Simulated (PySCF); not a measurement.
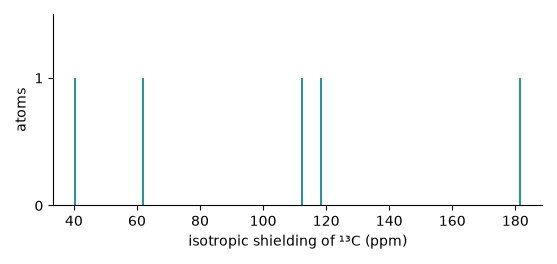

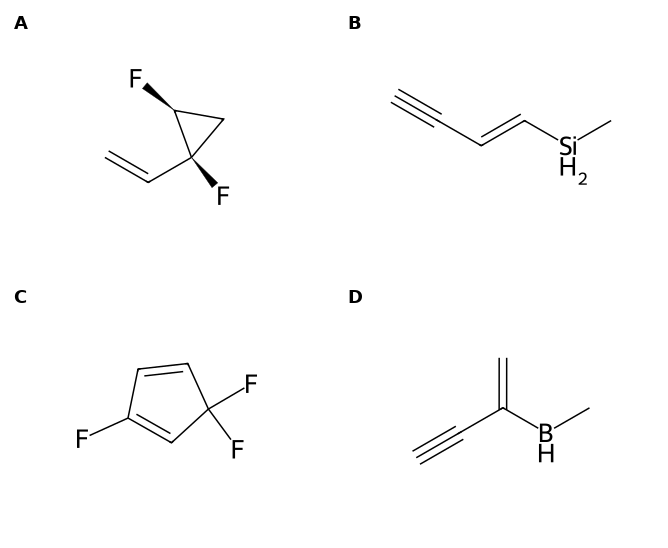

The sticks are computed shieldings of one of the molecules, for one fixed geometry (PBE0-D3(BJ)/def2-SVP) with near-equal lines merged to their mean. Low shielding means a high chemical shift. Method: GIAO PBE0/6-31G* NMR shielding, non-relativistic, gas phase (PySCF 2.14.0).

Which molecule gives this pattern?

Answer. D, `C#CC(=C)BC`. Its 5 C atoms give lines at 40.5, 62.1, 112.2, 118.3, 181.5 ppm.

Time and hardware: 4 timed runs behind this (PBE0/6-31G* NMR shielding; inputs of 11 to 14 atoms) took 6.8 to 12 s of wall time each, on one thread of Arm Neoverse V1. The hosts were shared, so the times are rough.
